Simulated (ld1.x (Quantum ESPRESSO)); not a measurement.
**Tellurium: generating and testing a PAW potential**

Task: generate the file, and judge it by its errors in other configurations, its logarithmic derivatives, its ghosts and its cutoff.

The numbers are computed with ld1.x (Quantum ESPRESSO) 7.5 (PBE, scalar-relativistic, spin-unpolarised reference atom).

## (1) The design

The settings as typed:

```
element                 : tellurium (Te, Z = 52)
type                    : PAW
frozen core             : [Kr]
valence charge          : 16
reference configuration : 4d10 5s2 5p2.5 (charge +1.5)
partial waves           : 5s (bound): rcut 1.60, rcutus 1.95 bohr; 5s channel at 0.05 Ry: rcut 1.60, rcutus 1.95 bohr; 5p (bound): rcut 1.95, rcutus 2.20 bohr; 5p channel at 1.05 Ry: rcut 1.95, rcutus 2.20 bohr; 4d (bound): rcut 1.25, rcutus 1.70 bohr; 4d channel at -3.5 Ry: rcut 1.25, rcutus 1.70 bohr
local potential         : all-electron potential smoothed inside 1.30 bohr (lloc = -1)
core correction         : a·sin(br)/r model core inside 1.00 bohr
augmentation charge     : PSQ, inside the norm-conserving radii
```

An earlier all-electron run gives the scale for the radii.

All-electron outer shells of the reference configuration (PBE, scalar-relativistic, ld1.x):

```json
{"shell": "4p", "level (eV)": "-128.49", "outermost node (bohr)": "0.38", "outermost maximum (bohr)": "0.74"}
{"shell": "4d", "level (eV)": "-55.69", "outermost node (bohr)": "0.36", "outermost maximum (bohr)": "0.81"}
{"shell": "5s", "level (eV)": "-27.98", "outermost node (bohr)": "0.91", "outermost maximum (bohr)": "1.77"}
{"shell": "5p", "level (eV)": "-17.90", "outermost node (bohr)": "0.99", "outermost maximum (bohr)": "2.06"}
{"shell": "4f", "level (eV)": "-2.48", "outermost node (bohr)": "–", "outermost maximum (bohr)": "6.12"}
```

## (2) Generation

Input file Te.in:

```
 &input
   title='Te', zed=52., rel=1, dft='PBE', iswitch=3,
   config='[Kr] 4d10 5s2 5p2.5',
   nld=3, rlderiv=2.40, eminld=-6.0, emaxld=5.0, deld=0.02
 /
 &inputp
   pseudotype=3, lpaw=.true., tm=.true., lloc=-1, rcloc=1.30,
   nlcc=.true., rcore=1.00,
   which_augfun='PSQ', rmatch_augfun_nc=.true.,
   file_pseudopw='Te.UPF', file_wfcaegen='ae.wfc', file_wfcncgen='nc.wfc', file_beta='beta', file_chi='chi', file_wfcusgen='us.wfc'
 /
6
5S  1  0   2.00   0.00  1.60  1.95  0.0
5S  1  0   0.00   0.05  1.60  1.95  0.0
5P  2  1   2.50   0.00  1.95  2.20  0.0
5P  2  1   0.00   1.05  1.95  2.20  0.0
4D  3  2  10.00   0.00  1.25  1.70  0.0
4D  3  2   0.00  -3.50  1.25  1.70  0.0
 &test
   configts(1)='4d10 5s2 5p2.5'
 /
```

The run is started by

```bash
$ ld1.x < Te.in > Te.out
```

Output in Te.out (without the banner and most projector matrices):

```text
     Program LD1 v.7.5
     --------------------------- All-electron run ----------------------------

     Te
     scalar relativistic calculation

     atomic number is 52.00
     dft =PBE   lsd =0 sic =0 latt =0  beta=0.20 tr2=1.0E-14
     Exchange-correlation= PBE
                           (   1   4   3   4   0   0   0)
     mesh =1245 r(mesh) =  99.36066 a.u. xmin = -7.00 dx = 0.01250
     1 Ry =  13.60569312 eV, c = 137.03599908

     n l     nl                  e(Ry)          e(Ha)          e(eV)
     1 0     1S 1( 2.00)     -2325.7608     -1162.8804    -31643.5874
     2 0     2S 1( 2.00)      -357.5375      -178.7688     -4864.5458
     2 1     2P 1( 6.00)      -321.0572      -160.5286     -4368.2055
     3 0     3S 1( 2.00)       -71.9849       -35.9925      -979.4051
     3 1     3P 1( 6.00)       -60.1278       -30.0639      -818.0798
     4 0     4S 1( 2.00)       -13.1182        -6.5591      -178.4816
     4 1     4P 1( 6.00)        -9.4442        -4.7221      -128.4947
     3 2     3D 1(10.00)       -42.2045       -21.1022      -574.2211
     4 2     4D 1(10.00)        -4.0931        -2.0466       -55.6898
     5 0     5S 1( 2.00)        -2.0564        -1.0282       -27.9786
     5 1     5P 1( 2.50)        -1.3154        -0.6577       -17.8973

     final scf error:  4.8E-15 reached in  23 iterations

     Etot =  -13587.675191 Ry,   -6793.837596 Ha, -184869.738905 eV

     Ekin =   14236.920864 Ry,    7118.460432 Ha,  193703.176298 eV
     Encl =  -32818.000754 Ry,  -16409.000377 Ha, -446511.647175 eV
     Eh   =    5343.619568 Ry,    2671.809784 Ha,   72703.648003 eV
     Exc  =    -350.214869 Ry,    -175.107434 Ha,   -4764.916031 eV

     normalization and overlap integrals

     s(1S/1S) =  1.000000  <r> =   0.0278  <r2> =    0.0010  r(max) =   0.0178
     s(2S/2S) =  1.000000  <r> =   0.1198  <r2> =    0.0169  r(max) =   0.1014
     s(2P/2P) =  1.000000  <r> =   0.1048  <r2> =    0.0134  r(max) =   0.0810
     s(3S/3S) =  1.000000  <r> =   0.3221  <r2> =    0.1186  r(max) =   0.2934
     s(3P/3P) =  1.000000  <r> =   0.3202  <r2> =    0.1189  r(max) =   0.2861
     s(4S/4S) =  1.000000  <r> =   0.7645  <r2> =    0.6606  r(max) =   0.7038
     s(4P/4P) =  1.000000  <r> =   0.8208  <r2> =    0.7683  r(max) =   0.7399
     s(3D/3D) =  1.000000  <r> =   0.2968  <r2> =    0.1043  r(max) =   0.2372
     s(4D/4D) =  1.000000  <r> =   0.9693  <r2> =    1.1034  r(max) =   0.8076
     s(5S/5S) =  1.000000  <r> =   2.0035  <r2> =    4.5229  r(max) =   1.7749
     s(5P/5P) =  1.000000  <r> =   2.4077  <r2> =    6.5778  r(max) =   2.0622

     ------------------------ End of All-electron run ------------------------

     --------------------- Generating PAW atomic setup --------------------

      Generating local potential from pseudized AE potential:
      Matching radius rcloc =   1.3000

      Local pseudo, rcloc= 1.315 Estimated cut-off energy=    14.09 Ry

      Computing core charge for nlcc:

       r > 1.01 : true rho core
       r < 1.01 : rho core = a sin(br)/r    a=  14.38  b=   2.58

      Integrated core pseudo-charge :   7.67
      Wfc-us  5S rcutus= 1.962  Estimated cut-off energy=    12.10 Ry
      Wfc-us  5S rcutus= 1.962  Estimated cut-off energy=    16.39 Ry
      Wfc-us  5P rcutus= 2.223  Estimated cut-off energy=    15.41 Ry
      Wfc-us  5P rcutus= 2.223  Estimated cut-off energy=    21.77 Ry
      Wfc-us  4D rcutus= 1.688  Estimated cut-off energy=    42.78 Ry
      Wfc-us  4D rcutus= 1.688  Estimated cut-off energy=    55.83 Ry

     Required augmentation: PSQ   radius:    2.200000

     Q pseudized with Bessel functions
     Expected ecutrho=     262.0002 due to l1=  2   l2=  2

     Estimated PAW energy = -510.677507 Ryd

     The PAW screened D coefficients
     4.27973     3.75583     0.00000     0.00000     0.00000     0.00000
     3.75583     3.32164     0.00000     0.00000     0.00000     0.00000
     0.00000     0.00000     1.50056     1.58486     0.00000     0.00000
     0.00000     0.00000     1.58486     1.72086     0.00000     0.00000
     0.00000     0.00000     0.00000     0.00000    -3.05145    -1.53698
     0.00000     0.00000     0.00000     0.00000    -1.53698    -0.79105

     The PAW descreened D coefficients (US)
     2.18071     1.64433     0.00000     0.00000     0.00000     0.00000
     1.64433     1.21912     0.00000     0.00000     0.00000     0.00000
     0.00000     0.00000     1.01993     0.52219     0.00000     0.00000
     0.00000     0.00000     0.52219     0.09744     0.00000     0.00000
     0.00000     0.00000     0.00000     0.00000     6.62159     3.67623
     0.00000     0.00000     0.00000     0.00000     3.67623     2.01137

     ------------------- End of pseudopotential generation -------------------

     [... the all-electron block is printed once more ...]


     Computing logarithmic derivative in   2.41096
     Computing logarithmic derivative in   2.41096
     Computing the partial wave expansion
     R is outside the sphere for l=    0 j= 0.00
     R is outside the sphere for l=    0 j= 0.00
     R is outside the sphere for l=    1 j= 0.00
     R is outside the sphere for l=    1 j= 0.00
     R is outside the sphere for l=    2 j= 0.00
     R is outside the sphere for l=    2 j= 0.00

     ---------------------- Testing the pseudopotential ----------------------

     Te
     scalar relativistic calculation

     atomic number is 52.00   valence charge is 16.00
     dft = SLA  PW   PBX  PBC   lsd =0 sic =0 latt =0  beta=0.20 tr2=1.0E-14
     mesh =1245 r(mesh) =  99.36066 xmin = -7.00 dx = 0.01250

     n l     nl             e AE (Ry)        e PS (Ry)    De AE-PS (Ry)
     3 2     4D   1(10.00)       -4.09313       -4.09313        0.00000
     1 0     5S   1( 2.00)       -2.05639       -2.05639        0.00001
     2 1     5P   1( 2.50)       -1.31543       -1.31543        0.00000

     eps = 4.1E-15  iter =  3

     Etot =  -13587.675191 Ry,   -6793.837596 Ha, -184869.738905 eV
     Etotps =  -510.677528 Ry,    -255.338764 Ha,   -6948.121735 eV

     Ekin =     334.034812 Ry,     167.017406 Ha,    4544.775145 eV
     Encl =    -641.419516 Ry,    -320.709758 Ha,   -8726.957097 eV
     Ehrt =     146.922037 Ry,      73.461019 Ha,    1998.976149 eV
     Ecxc =    -350.214861 Ry,    -175.107431 Ha,   -4764.915932 eV
     (Ecc =     -13.144472 Ry,      -6.572236 Ha,    -178.839649 eV)

     ---------------------- End of pseudopotential test ----------------------
```

Run time: 1.6 s. Hardware: 1 thread of Neoverse-V2, shared host. (Generation and the later configuration tests together.)

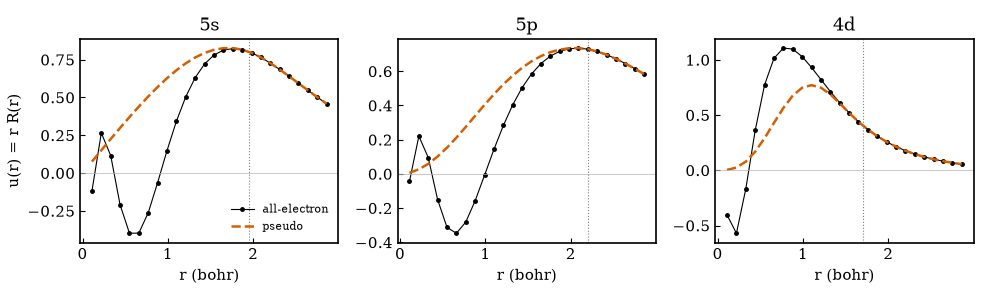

Bound waves of the atom and their pseudo partners (5s, 5p, 4d), with the matching radii dotted. The curves join 26 sampled radii, too few to resolve the innermost nodes.

## (3) Transferability test

Input file Te.test.in:

```
 &input
   title='Te', zed=52., rel=1, dft='PBE', iswitch=2,
   config='[Kr] 4d10 5s2 5p2.5'
 /
 &test
   file_pseudo='Te.UPF', nconf=8,
   configts(1)='4d10 5s2 5p2.5',
   configts(2)='4d10 5s2 5p4',
   configts(3)='4d10 5s2 5p3',
   configts(4)='4d10 5s2 5p2',
   configts(5)='4d10 5s1 5p5',
   configts(6)='4d9 5s2 5p5',
   configts(7)='4d10 5s2 5p4.3',
   configts(8)='4d10 5s2 5p3.5'
 /
```

The run is started by

```bash
$ ld1.x < Te.test.in > Te.test.out
```

Te.test.out, the pseudopotential blocks:

```text
     ---------------------- Testing the pseudopotential ----------------------

     Te
     scalar relativistic calculation

     atomic number is 52.00   valence charge is 16.00
     dft =SLA  PW   PBX  PBC   lsd =0 sic =0 latt =0  beta=0.20 tr2=1.0E-14
     mesh =1245 r(mesh) =  99.36066 xmin = -7.00 dx = 0.01250

     n l     nl             e AE (Ry)        e PS (Ry)    De AE-PS (Ry)
     3 2     4D   1(10.00)       -4.09313       -4.09313        0.00000
     1 0     5S   1( 2.00)       -2.05639       -2.05639        0.00001
     2 1     5P   1( 2.50)       -1.31543       -1.31543        0.00000

     eps = 4.1E-15  iter =  3

     Etot =  -13587.675191 Ry,   -6793.837596 Ha, -184869.738905 eV
     Etotps =  -510.677528 Ry,    -255.338764 Ha,   -6948.121735 eV

     Ekin =     334.034812 Ry,     167.017406 Ha,    4544.775145 eV
     Encl =    -641.419516 Ry,    -320.709758 Ha,   -8726.957097 eV
     Ehrt =     146.922037 Ry,      73.461019 Ha,    1998.976149 eV
     Ecxc =    -350.214861 Ry,    -175.107431 Ha,   -4764.915932 eV
     (Ecc =     -13.144472 Ry,      -6.572236 Ha,    -178.839649 eV)

     ---------------------- End of pseudopotential test ----------------------

     ---------------------- Testing the pseudopotential ----------------------

     Te
     [...]
     n l     nl             e AE (Ry)        e PS (Ry)    De AE-PS (Ry)
     3 2     4D   1(10.00)       -3.06146       -3.06045       -0.00101
     1 0     5S   1( 2.00)       -1.11044       -1.11045        0.00001
     2 1     5P   1( 4.00)       -0.43754       -0.43761        0.00006

     eps = 4.3E-15  iter = 10

     Etot =  -13588.969734 Ry,   -6794.484867 Ha, -184887.352059 eV
     Etotps =  -511.972450 Ry,    -255.986225 Ha,   -6965.740039 eV
     dEtot_ae =      -1.294543 Ry
     dEtot_ps =      -1.294921 Ry,   Delta E=       0.000379 Ry

     [...]
     ---------------------- End of pseudopotential test ----------------------

     ---------------------- Testing the pseudopotential ----------------------

     Te
     [...]
     n l     nl             e AE (Ry)        e PS (Ry)    De AE-PS (Ry)
     3 2     4D   1(10.00)       -3.72467       -3.72422       -0.00045
     1 0     5S   1( 2.00)       -1.72300       -1.72300       -0.00000
     2 1     5P   1( 3.00)       -1.00564       -1.00566        0.00002

     eps = 1.7E-15  iter =  9

     Etot =  -13588.254684 Ry,   -6794.127342 Ha, -184877.623306 eV
     Etotps =  -511.257178 Ry,    -255.628589 Ha,   -6956.008275 eV
     dEtot_ae =      -0.579493 Ry
     dEtot_ps =      -0.579650 Ry,   Delta E=       0.000157 Ry

     [...]
     ---------------------- End of pseudopotential test ----------------------

     ---------------------- Testing the pseudopotential ----------------------

     Te
     [...]
     n l     nl             e AE (Ry)        e PS (Ry)    De AE-PS (Ry)
     3 2     4D   1(10.00)       -4.48250       -4.48312        0.00062
     1 0     5S   1( 2.00)       -2.40445       -2.40450        0.00005
     2 1     5P   1( 2.00)       -1.63930       -1.63932        0.00002

     eps = 8.2E-15  iter =  9

     Etot =  -13586.937253 Ry,   -6793.468626 Ha, -184859.698745 eV
     Etotps =  -509.939395 Ry,    -254.969697 Ha,   -6938.078914 eV
     dEtot_ae =       0.737938 Ry
     dEtot_ps =       0.738134 Ry,   Delta E=      -0.000196 Ry

     [...]
     ---------------------- End of pseudopotential test ----------------------

     ---------------------- Testing the pseudopotential ----------------------

     Te
     [...]
     n l     nl             e AE (Ry)        e PS (Ry)    De AE-PS (Ry)
     3 2     4D   1(10.00)       -3.16026       -3.15928       -0.00099
     1 0     5S   1( 1.00)       -1.16552       -1.16556        0.00004
     2 1     5P   1( 5.00)       -0.47804       -0.47812        0.00009

     eps = 2.7E-15  iter = 11

     Etot =  -13588.289507 Ry,   -6794.144754 Ha, -184878.097105 eV
     Etotps =  -511.292214 Ry,    -255.646107 Ha,   -6956.484962 eV
     dEtot_ae =      -0.614316 Ry
     dEtot_ps =      -0.614686 Ry,   Delta E=       0.000369 Ry

     [...]
     ---------------------- End of pseudopotential test ----------------------

     ---------------------- Testing the pseudopotential ----------------------

     Te
     [...]
     n l     nl             e AE (Ry)        e PS (Ry)    De AE-PS (Ry)
     3 2     4D   1( 9.00)       -3.51714       -3.50512       -0.01202  !
     1 0     5S   1( 2.00)       -1.24575       -1.24214       -0.00361
     2 1     5P   1( 5.00)       -0.51555       -0.51638        0.00082

     eps = 9.0E-15  iter = 13

     Etot =  -13586.157940 Ry,   -6793.078970 Ha, -184849.095647 eV
     Etotps =  -509.160661 Ry,    -254.580330 Ha,   -6927.483697 eV
     dEtot_ae =       1.517251 Ry
     dEtot_ps =       1.516868 Ry,   Delta E=       0.000384 Ry

     [...]
     ---------------------- End of pseudopotential test ----------------------

     ---------------------- Testing the pseudopotential ----------------------

     Te
     [...]
     n l     nl             e AE (Ry)        e PS (Ry)    De AE-PS (Ry)
     3 2     4D   1(10.00)       -2.88558       -2.88447       -0.00111
     1 0     5S   1( 2.00)       -0.94445       -0.94446        0.00001
     2 1     5P   1( 4.30)       -0.28375       -0.28382        0.00007

     eps = 4.0E-15  iter = 13

     Etot =  -13589.077671 Ry,   -6794.538835 Ha, -184888.820609 eV
     Etotps =  -512.080439 Ry,    -256.040219 Ha,   -6967.209303 eV
     dEtot_ae =      -1.402479 Ry
     dEtot_ps =      -1.402910 Ry,   Delta E=       0.000431 Ry

     [...]
     ---------------------- End of pseudopotential test ----------------------

     ---------------------- Testing the pseudopotential ----------------------

     Te
     [...]
     n l     nl             e AE (Ry)        e PS (Ry)    De AE-PS (Ry)
     3 2     4D   1(10.00)       -3.37963       -3.37884       -0.00078
     1 0     5S   1( 2.00)       -1.40661       -1.40661        0.00000
     2 1     5P   1( 3.50)       -0.71205       -0.71210        0.00004

     eps = 6.0E-15  iter = 14

     Etot =  -13588.683276 Ry,   -6794.341638 Ha, -184883.454598 eV
     Etotps =  -511.685892 Ry,    -255.842946 Ha,   -6961.841217 eV
     dEtot_ae =      -1.008085 Ry
     dEtot_ps =      -1.008363 Ry,   Delta E=       0.000278 Ry

     [...]
     ---------------------- End of pseudopotential test ----------------------
```

Excitation and ionisation energies from 4d10 5s2 5p2.5, with the error of the potential.

| valence configuration | charge | ΔE all-electron (eV) | error AE − PS (meV) |
| --- | --- | --- | --- |
| 4d10 5s2 5p4 | 0 | -17.613 | +5.2 |
| 4d10 5s2 5p3 | +1 | -7.884 | +2.1 |
| 4d10 5s2 5p2 | +2 | 10.040 | -2.7 |
| 4d10 5s1 5p5 | 0 | -8.358 | +5.0 |
| 4d9 5s2 5p5 | 0 | 20.643 | +5.2 |
| 4d10 5s2 5p4.3 | -0.3 | -19.082 | +5.9 |
| 4d10 5s2 5p3.5 | +0.5 | -13.716 | +3.8 |

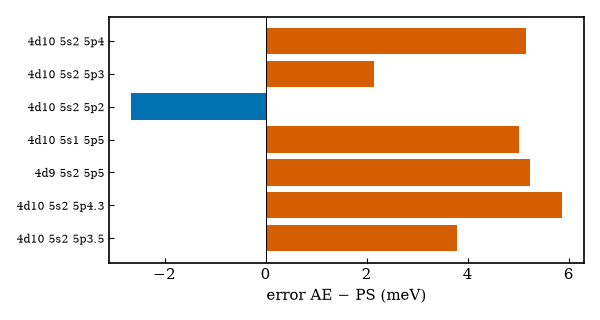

Error of the potential in each test configuration.

## (4) Scattering by logarithmic derivatives

Taken from the files of the generation run. The phase is arctan(r·u′/u) with u = r·R, unwrapped, with energies in Ry. A pole is an energy at which the radial function vanishes at the test radius. The pseudo phase is shifted by a multiple of π to meet the all-electron one at the reference energy. Levels narrower than the energy grid can be missing from the poles. The last column is the largest difference on the grid between −1 and +1 Ry.

| channel | radius (bohr) | reference (Ry) | poles AE | poles PS | window around the reference with phases within 0.05 rad (Ry) | largest difference near zero (rad) |
| --- | --- | --- | --- | --- | --- | --- |
| s | 2.41 | -2.06 | -0.63 | -0.63 | below 3.7 | 0.000 |
| p | 2.41 | -1.32 | 0.84 | 0.57, 0.84 | below 0.6 | 3.141 |
| d | 2.41 | -4.09 | -4.04, 3.40 | -4.04, 3.07 | below 4.2 | 0.047 |

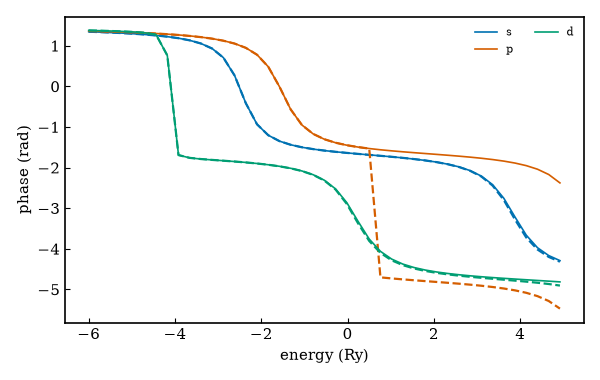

All-electron (solid) and pseudo (dashed) phases against energy.

## (5) Cutoff and ghost test in a Bessel basis

A separate test, outside the generator: the pseudo-atom's Hamiltonian at the reference potential is diagonalised in spherical Bessel functions j_l(qr) that vanish at 20 bohr, with q² up to the cutoff.

All-electron valence levels (Ry): 5s -2.0564, 5p -1.3154, 4d -4.0931. The lowest levels of each channel (Ry) by cutoff; the last column sums, over occupied levels, occupation times the distance from the level at 400 Ry. A positive value at high cutoff is not a bound level.

| cutoff (Ry) | s #1 | s #2 | p #1 | d #1 | f #1 | Σ f·Δε (mRy) |
| --- | --- | --- | --- | --- | --- | --- |
| 8 | -2.0539 | -0.5569 | -1.3145 | -2.0525 | -0.1765 | 20414.0 |
| 12 | -2.0566 | -0.5576 | -1.3152 | -3.1044 | -0.1773 | 9888.0 |
| 21 | -7.2337 | -2.0563 | -1.3154 | -3.9461 | -0.1781 | 1470.4 |
| 30 | -10.3278 | -2.0563 | -1.3154 | -4.0731 | -0.1784 | 201.0 |
| 45 | -11.8725 | -2.0564 | -1.3155 | -4.0922 | -0.1785 | 9.5 |
| 55 | -12.0757 | -2.0564 | -1.3155 | -4.0927 | -0.1786 | 4.4 |
| 80 | -12.1555 | -2.0564 | -1.3155 | -4.0930 | -0.1786 | 0.9 |
| 100 | -12.1612 | -2.0564 | -1.3155 | -4.0931 | -0.1786 | 0.2 |
| 400 | -12.1616 | -2.0564 | -1.3155 | -4.0931 | -0.1786 | 0.0 |

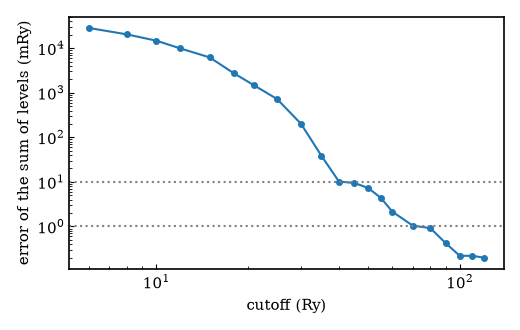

Occupation-weighted error of the valence levels against the cutoff; the dotted lines mark 10 and 1 mRy.

The sum stays within 10 mRy from 45 Ry and within 1 mRy from 80 Ry. The sum leaves out empty levels, which can need more. Ghost test: ghost state, bound below the all-electron valence or empty levels of the same l: s at -165.5 eV.

## (6) Results

| quantity | value |
| --- | --- |
| cutoffs for 10 and 1 mRy, occupied levels | 45 Ry and 80 Ry |
| bound ghosts | s at -165.47 eV |
| largest test error (AE − PS) | +5.9 meV, for 4d10 5s2 5p4.3 |
| largest phase difference near zero energy, channels read | 3.141 rad |
| lowest eigenvalue of the overlap (Bessel basis) | 0.285 (s) |
| density cutoff estimated by the generator | 262 Ry |

It has a bound ghost (s), a state that the atom doesn't have, and that rules the file out. By total energies transferability is good: the largest error is 5.9 meV on 19.1 eV, for 4d10 5s2 5p4.3. Atomic tests can pass in spite of a ghost, since they solve only for the levels asked. By its cutoff, 45 Ry for the looser tolerance, it is of middling hardness. The slowest occupied level is 4d: taken alone it needs 45 Ry to come within 1 mRy, against 18 Ry for 5s. Near zero energy the largest phase difference among the channels read is 3.14 rad, in the p channel. A step near π is an extra or missing state, not a misfit of shape. All of this concerns the isolated atom, not yet a solid.
